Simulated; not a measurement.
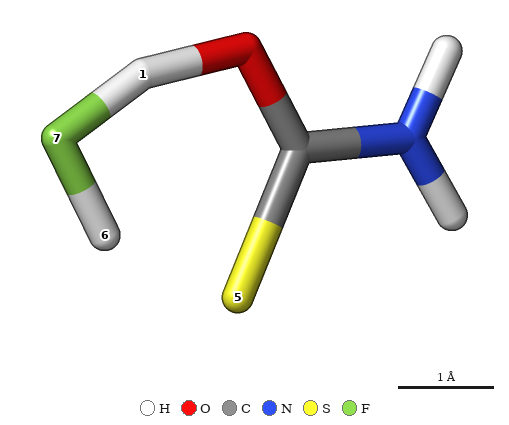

Starting structure of CH4FNOS. A stick model, seen at a tilt.

The reaction that was planned forms S5–H6, H1–F7 and breaks H1–O2, H6–F7 (atoms numbered from 1 in input order).

All numbers below come from RKS PBE0-D4/def2-SVP.

Input
```yaml
crystal:
  periodic: [false, false, false]
  atoms:
    - {symbol: H, position_ang: [-0.917100, 0.889700, -1.189200]}
    - {symbol: O, position_ang: [-0.763700, -0.296800, -0.755900]}
    - {symbol: C, position_ang: [0.097300, -0.334000, 0.174600]}
    - {symbol: N, position_ang: [0.378600, -1.517000, 0.733900]}
    - {symbol: S, position_ang: [0.936300, 1.021300, 0.772300]}
    - {symbol: H, position_ang: [0.080000, 2.078100, -0.388000]}
    - {symbol: F, position_ang: [-0.753700, 2.081000, -1.254200]}
    - {symbol: H, position_ang: [1.053600, -1.579100, 1.476100]}
    - {symbol: H, position_ang: [-0.111300, -2.343200, 0.430500]}
basis:
  gaussian: {orbitals: def2-SVP}
hamiltonian: {xc: pbe0, dispersion: d4}
relax: {f_tol: 0.08, max_steps: 120, escape_saddle: false, constraints: [{distance: [4, 5]}, {distance: [0, 6]}, {distance: [0, 1]}, {distance: [5, 6]}]}
```

Q: Predict the outcome.

A: The optimiser took 6 steps. H6 moves most after the best rigid fit: 0.061 Å. Largest moves by element: H 0.061 Å, S 0.043 Å, F 0.037 Å, C 0.021 Å, O 0.018 Å, N 0.007 Å. Near-neighbour distances that change, for instance: C3–S5 1.702 → 1.726 Å, N4–H8 1.005 → 1.009 Å. The run took of the order of 30 core-seconds on a shared host.

The structure at the end:

```xyz
9

H    -0.8936    0.8996   -1.1547
O    -0.7562   -0.2954   -0.7398
C     0.1097   -0.3244    0.1888
N     0.3721   -1.5169    0.7369
S     0.9603    1.0549    0.7836
H     0.0479    2.0289   -0.4060
F    -0.7676    2.0898   -1.2873
H     1.0490   -1.6037    1.4806
H    -0.1216   -2.3327    0.3979
```

After the run, drawn alike:

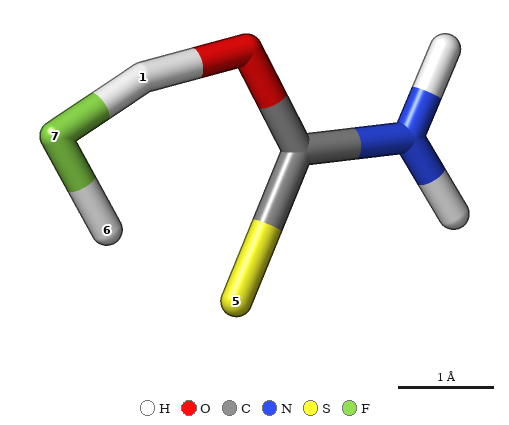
